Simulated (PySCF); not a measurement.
# C4H8Se: runs on many settings

Aim: see how C4H8Se (`[SeH]CC1CC1`) answers to the choice of functional, basis, grid and SCF options.

Computed with PySCF 2.14.0, with density-fitted response routines of our own, on a single molecule, in the gas phase or a continuum. Atoms are numbered from 0 throughout.

## (1) The molecule as given

13 atoms, charge 0, multiplicity 1; geometry from: GFN2-xTB.

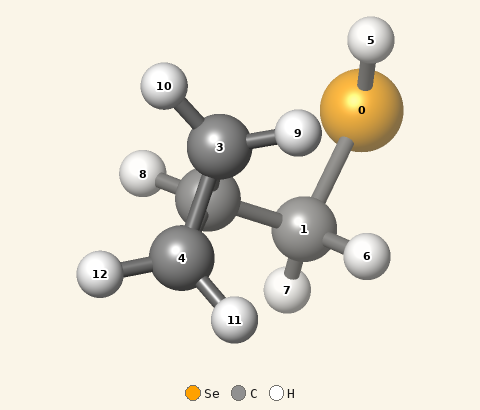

The starting geometry (selenium orange, carbon grey, hydrogen white), atoms numbered; sticks join atoms by distance.

## (2) J couplings: LDA/6-31G* in dichloromethane

Job settings and geometry (Å):

```
{"job": {"kind": "j", "xc": "LDA", "basis": "6-31G*", "solvent": "dichloromethane", "scf": {"aux": "def2-qzvpp-jkfit"}}, "charge": 0, "multiplicity": 1}
Se     2.465157     0.846368    -0.864387
C      1.260563    -0.397800     0.102618
C     -0.136085    -0.372972    -0.437910
C     -1.094301     0.676231     0.040398
C     -1.270900    -0.747249     0.470489
H      1.633913     2.008703    -0.648789
H      1.289514    -0.120614     1.157305
H      1.725632    -1.378130    -0.022102
H     -0.210953    -0.674684    -1.475641
H     -0.743516     1.386561     0.775048
H     -1.796316     1.092908    -0.665147
H     -1.036086    -1.004517     1.492361
H     -2.091012    -1.314319     0.058028
```

Level: LDA/6-31G* indirect spin-spin coupling, non-relativistic, IEF-PCM dichloromethane.

Command:

```
OMP_NUM_THREADS=1 python probes_run.py task.json out
```

This one command runs all jobs of the session in turn.

What it wrote:

```text
final grid: 100888 points
cycle   1  E = -2553.4796122913  dE = -4.489e-01  |g| = 5.357e-01  |ddm| = 3.345e+00
cycle   2  E = -2553.3870885697  dE =  9.252e-02  |g| = 7.859e-01  |ddm| = 1.478e+00
cycle   3  E = -2553.5532681350  dE = -1.662e-01  |g| = 9.892e-02  |ddm| = 9.603e-01
cycle   4  E = -2553.5559213133  dE = -2.653e-03  |g| = 4.135e-02  |ddm| = 1.865e-01
cycle   5  E = -2553.5563226430  dE = -4.013e-04  |g| = 6.996e-03  |ddm| = 4.500e-02
cycle   6  E = -2553.5563314012  dE = -8.758e-06  |g| = 3.729e-03  |ddm| = 1.139e-02
cycle   7  E = -2553.5563348517  dE = -3.450e-06  |g| = 3.394e-04  |ddm| = 5.188e-03
cycle   8  E = -2553.5563348720  dE = -2.028e-08  |g| = 9.512e-05  |ddm| = 3.746e-04
cycle   9  E = -2553.5563348738  dE = -1.802e-09  |g| = 4.615e-05  |ddm| = 1.124e-04
cycle  10  E = -2553.5563348743  dE = -5.316e-10  |g| = 3.892e-06  |ddm| = 4.178e-05
converged SCF energy = -2553.5563348743

Indirect spin-spin couplings (Hz)
  i      j    bonds     total        FC       PSO       DSO        SD
  1 C    2 C    1     54.574    55.273    -1.016     0.318         -
  1 C    3 C    2     -0.822    -0.697    -0.154     0.029         -
  1 C    4 C    2      0.629     0.740    -0.137     0.026         -
  1 C    5 H    2     -0.754    -1.006     0.362    -0.110         -
  1 C    6 H    1    137.859   136.298     0.256     1.305         -
  1 C    7 H    1    136.029   134.462     0.295     1.272         -
  1 C    8 H    2      1.156     1.123    -0.025     0.058         -
  1 C    9 H    3      6.199     6.075    -0.108     0.231         -
  1 C   10 H    3      1.759     1.834     0.234    -0.309         -
  1 C   11 H    3      5.544     5.321     0.007     0.217         -
  1 C   12 H    3      3.385     3.426     0.257    -0.298         -
  2 C    3 C    1     20.359    20.756    -0.633     0.236         -
  2 C    4 C    1     17.579    17.966    -0.614     0.228         -
  2 C    5 H    3      1.705     1.533    -0.116     0.288         -
  2 C    6 H    2     -0.643    -0.723    -0.004     0.084         -
  2 C    7 H    2     -1.088    -1.147    -0.037     0.097         -
  2 C    8 H    1    147.871   146.163     0.439     1.269         -
  2 C    9 H    2     -0.668    -0.743     0.239    -0.164         -
  2 C   10 H    2     -0.414    -0.465     0.254    -0.202         -
  2 C   11 H    2     -0.619    -0.677     0.257    -0.200         -
  2 C   12 H    2     -0.229    -0.273     0.265    -0.221         -
  3 C    4 C    1     17.532    17.802    -0.459     0.189         -
  3 C    5 H    4      0.202    -0.132    -0.149     0.484         -
  3 C    6 H    3      2.115     1.954     0.018     0.143         -
  3 C    7 H    3      6.358     6.514     0.240    -0.396         -
  3 C    8 H    2      0.161     0.125     0.250    -0.213         -
  3 C    9 H    1    145.407   143.721     0.701     0.986         -
  3 C   10 H    1    146.862   145.252     0.685     0.925         -
  3 C   11 H    2     -0.669    -0.660     0.295    -0.304         -
  3 C   12 H    2     -0.811    -0.821     0.340    -0.331         -
  4 C    6 H    3      1.810     1.656     0.007     0.147         -
  4 C    7 H    3      0.362     0.369     0.080    -0.087         -
  4 C    8 H    2      0.118     0.105     0.251    -0.238         -
  4 C    9 H    2     -0.666    -0.675     0.297    -0.289         -
  4 C   10 H    2     -0.800    -0.800     0.330    -0.330         -
  4 C   11 H    1    146.524   144.923     0.680     0.921         -
  4 C   12 H    1    146.951   145.382     0.685     0.883         -
  5 H    6 H    3      1.576     1.496    -0.131     0.211         -
  5 H    7 H    3      6.486     9.102     1.267    -3.883         -
  5 H    9 H    5      1.594    -0.165    -0.974     2.733         -
  5 H   10 H    5      0.897     0.072    -0.186     1.012         -
  6 H    7 H    2     -8.455    -8.430     1.204    -1.230         -
  6 H    8 H    3      7.451     8.278     1.616    -2.442         -
  6 H    9 H    4      0.460    -0.400    -0.988     1.848         -
  6 H   10 H    4     -0.757    -0.322     1.005    -1.440         -
  6 H   11 H    4      0.424    -0.413    -1.022     1.860         -
  6 H   12 H    4     -0.645    -0.240     0.985    -1.390         -
  7 H    8 H    3      2.403     2.197     0.049     0.158         -
  7 H    9 H    4     -0.891    -0.407     0.920    -1.404         -
  7 H   10 H    4      0.464     1.024     1.142    -1.702         -
  7 H   12 H    4     -0.323    -0.077     0.581    -0.826         -
  8 H    9 H    3      2.594     3.424     1.648    -2.477         -
  8 H   10 H    3      6.070     6.040     0.020     0.011         -
  8 H   11 H    3      2.373     3.257     1.663    -2.548         -
  8 H   12 H    3      6.190     6.218     0.032    -0.060         -
  9 H   10 H    2     -5.186    -4.230     1.684    -2.640         -
  9 H   11 H    3      7.432     7.523     0.056    -0.147         -
  9 H   12 H    3      3.351     4.336     1.674    -2.658         -
 10 H   11 H    3      3.119     4.128     1.681    -2.690         -
 10 H   12 H    3      6.798     6.998     0.170    -0.370         -
 11 H   12 H    2     -5.541    -4.445     1.725    -2.820         -
```

Wall time 3.5 s (1 thread of Arm Neoverse V2, shared host).

The basis is not made for couplings: without tight functions at the nuclei these values are rough.

A choice of the couplings up to four bonds, sorted by the number of bonds, with means over like pairs; isotopes 13C, 1H:

| pair | bonds | J (Hz) | Fermi contact (Hz) | dihedral (°) |
| --- | --- | --- | --- | --- |
| C2–H8 | 1 | 147.9 | 146.2 | – |
| C3–H10 | 1 | 146.9 | 145.3 | – |
| C3–H9 | 1 | 146.0 | 144.3 | – |
| C1–H6 | 1 | 136.9 | 135.4 | – |
| C1–C2 | 1 | 54.6 | 55.3 | – |
| C2–C3 | 1 | 19.0 | 19.4 | – |
| C3–C4 | 1 | 17.5 | 17.8 | – |
| H6–H7 | 2 | -8.5 | -8.4 | – |
| H9–H10 | 2 | -5.4 | -4.3 | – |
| C1–H8 | 2 | 1.2 | 1.1 | – |
| H9–H11 | 3 | 7.4 | 7.5 | 0 |
| H10–H12 | 3 | 6.8 | 7.0 | 0 |
| H8–H10 | 3 | 6.1 | 6.1 | -1 |
| C1–H9 | 3 | 5.9 | 5.7 | 0 |
| H6–H8 | 3 | 4.9 | 5.2 | – |
| C3–H7 | 3 | 4.1 | 4.1 | – |
| H5–H6 | 3 | 4.0 | 5.3 | – |
| H9–H12 | 3 | 3.2 | 4.2 | 144 |
| C1–H10 | 3 | 2.6 | 2.6 | 143 |

The spin-dipole term was not solved, so all couplings lack that part.

The response was solved for the nuclei of C, H alone, so couplings that need other nuclei can be missing.

## (3) Shielding tensors: WP04/6-31G in chloroform

Settings changed since step 2:

```diff
@@ -1,2 +1,2 @@
-{"job": {"kind": "j", "xc": "LDA", "basis": "6-31G*", "solvent": "dichloromethane", "scf": {"aux": "def2-qzvpp-jkfit"}}, "charge": 0, "multiplicity": 1}
+{"job": {"kind": "nmr", "xc": "WP04", "basis": "6-31G", "solvent": "chloroform", "pop": true, "grid": 4}, "charge": 0, "multiplicity": 1}
 Se     2.465157     0.846368    -0.864387
```

Level: GIAO WP04/6-31G NMR shielding, non-relativistic, IEF-PCM chloroform.

What it wrote:

```text
coarse grid: 47832 points
cycle   1  E = -2574.6180271933  dE = -4.101e-01  |g| = 6.885e-01  |ddm| = 3.497e+00
cycle   2  E = -2574.6058774036  dE =  1.215e-02  |g| = 6.928e-01  |ddm| = 1.401e+00
cycle   3  E = -2574.7027455987  dE = -9.687e-02  |g| = 7.677e-02  |ddm| = 7.845e-01
cycle   4  E = -2574.7041646504  dE = -1.419e-03  |g| = 1.544e-02  |ddm| = 1.179e-01
cycle   5  E = -2574.7042152961  dE = -5.065e-05  |g| = 6.743e-03  |ddm| = 2.166e-02
cycle   6  E = -2574.7042273694  dE = -1.207e-05  |g| = 7.678e-04  |ddm| = 7.315e-03
cycle   7  E = -2574.7042275339  dE = -1.645e-07  |g| = 1.488e-04  |ddm| = 1.568e-03
final grid: 270288 points
cycle   8  E = -2574.7042850800  dE = -4.775e-08  |g| = 1.628e-04  |ddm| = 1.636e-03
cycle   9  E = -2574.7042850768  dE =  3.123e-09  |g| = 2.056e-04  |ddm| = 4.940e-04
cycle  10  E = -2574.7042850874  dE = -1.061e-08  |g| = 1.298e-05  |ddm| = 2.426e-04
cycle  11  E = -2574.7042850875  dE = -7.412e-11  |g| = 4.833e-06  |ddm| = 2.792e-05
converged SCF energy = -2574.7042850875

GIAO shielding tensors (ppm)
atom      isotropic    diamagn.    paramagn.     s11        s22        s33       span
  0 Se    1861.720    2996.931   -1135.211   1537.927   1764.791   2282.442    744.515
  1 C      152.883     249.953     -97.070    125.030    156.974    176.644     51.613
  2 C      170.805     247.240     -76.436    136.699    163.603    212.113     75.414
  3 C      182.518     253.989     -71.470    152.682    181.439    213.434     60.752
  4 C      179.397     255.476     -76.080    154.024    178.661    205.505     51.480
  5 H       32.272      31.426       0.847     22.637     31.786     42.394     19.757
  6 H       31.004      31.722      -0.719     24.219     32.166     36.627     12.407
  7 H       30.576      30.138       0.438     24.072     30.034     37.622     13.550
  8 H       31.924      31.320       0.603     25.403     30.967     39.401     13.998
  9 H       32.897      32.680       0.217     28.331     30.760     39.600     11.269
 10 H       32.562      31.707       0.855     27.568     28.594     41.523     13.955
 11 H       32.676      32.276       0.400     27.139     30.848     40.041     12.902
 12 H       32.417      31.522       0.895     26.934     28.592     41.723     14.789
```

Wall time 11 s (1 thread of Arm Neoverse V2, shared host); peak memory 0.56 GiB.

No reference compound was run at this level, so shieldings alone are listed. Atoms listed in one row are averaged.

| atoms | environment | σ (ppm) |
| --- | --- | --- |
| C1 | sp3 CH2 bonded to Se | 152.9 |
| C2 | three-membered-ring carbon | 170.8 |
| C3, C4 | three-membered-ring carbon | 181.0 |
| H6, H7 | hydrogen on an sp3 CH2 bonded to Se | 30.79 |
| H8 | hydrogen on a three-membered-ring carbon | 31.92 |
| H5 | hydrogen on a selenium bonded to C | 32.27 |
| H10, H12 | hydrogen on a three-membered-ring carbon | 32.49 |
| H9, H11 | hydrogen on a three-membered-ring carbon | 32.79 |
| Se0 | selenium bonded to C, H | 1862 |

Charges from the same density, by scheme (e):

| atoms | Mulliken | IAO | Hirshfeld | ESP fit |
| --- | --- | --- | --- | --- |
| Se0 | 0.07 | -0.04 | -0.07 | -0.27 |
| C1 | -0.49 | -0.37 | -0.05 | -0.53 |
| C2 | -0.10 | -0.14 | -0.03 | -0.01 |
| C3, C4 | -0.30 | -0.31 | -0.07 | -0.33 |

IAO charges:

Se0 -0.04; C1 -0.37; C2 -0.14; C3 -0.32; C4 -0.31; H5 0.04; H6 0.16; H7 0.17; H8 0.16; H9 0.16; H10 0.16; H11 0.16; H12 0.16

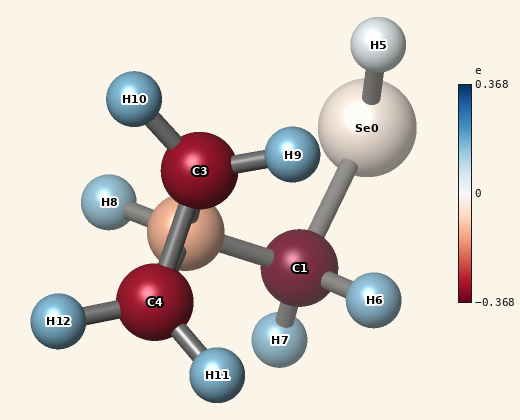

IAO charges, as colours on the atoms.

Mayer bond orders: Se0–C1 0.94, C1–C2 0.96, C2–C3 0.91, C3–C4 0.91, C4–C2 0.90.

Ring of atoms C2, C3, C4: NICS(0) -40.9, NICS(1) -6.9, NICS(1)zz -18.9 ppm (means of both faces).

In rings of three or four atoms NICS is ruled by the nearby σ bonds, so it says little on aromaticity.

(Part 1 of 2 ends here.)
